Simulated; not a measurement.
# Density of states of amorphous InGaZnO₄ at 5.31 g/cm³ by PBEsol, PBE, r²SCAN and HSE06

Amorphous InGaZnO₄ at 5.31 g/cm³. The cell has 84 atoms. It was melted and quenched with a machine-learned potential, then relaxed with PBE. The same atoms were then run with PBEsol, PBE, r²SCAN and HSE06, each at the Γ point alone. Each curve has its zero at its own highest filled level.

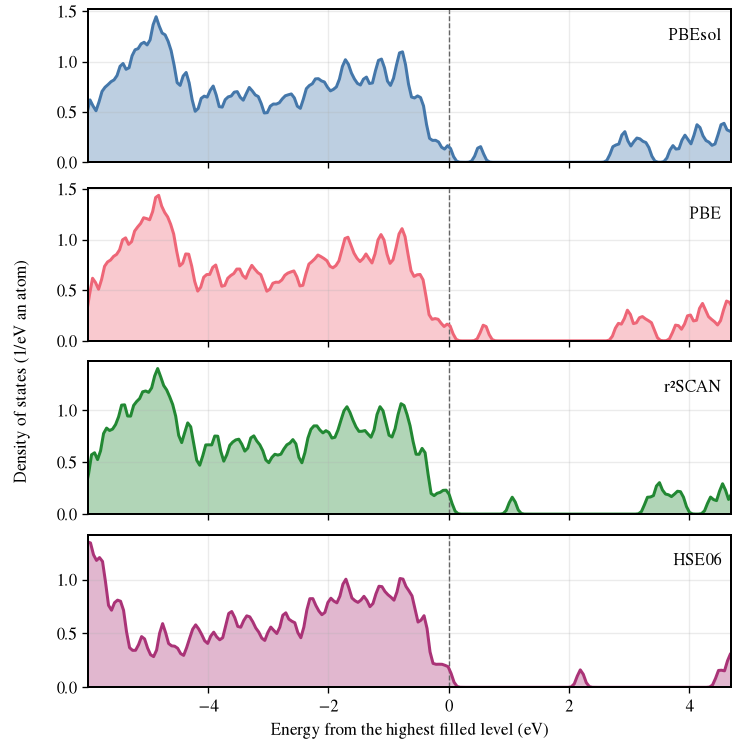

```
functional  gap (eV)
    PBEsol      0.52
       PBE      0.60
    r²SCAN      1.06
     HSE06      2.20
```

The lone PBEsol peak at 0.5 eV is a single level: the Γ point catches only the bottom of that band here and with the other functionals, and more k-points would fill the empty stretch above it. From PBEsol to HSE06 the gap grows by 1.68 eV, from 0.52 to 2.20 eV. Spin–orbit coupling is left out.

Values given without a source come from calculations.

Measured cost of the runs behind these results (SCF and DOS, ZnInGaO4, 84 atoms, k-mesh 1×1×1), all on 4 threads of Intel Xeon Platinum 8488C (Sapphire Rapids), shared host:

| level | cutoff | wall time |
| --- | --- | --- |
| PBE | 420 eV | 21 s |
| HSE06 | 420 eV | 5.1 min |
| r2SCAN | 500 eV | 35 s |
| PBEsol | 420 eV | 16 s |
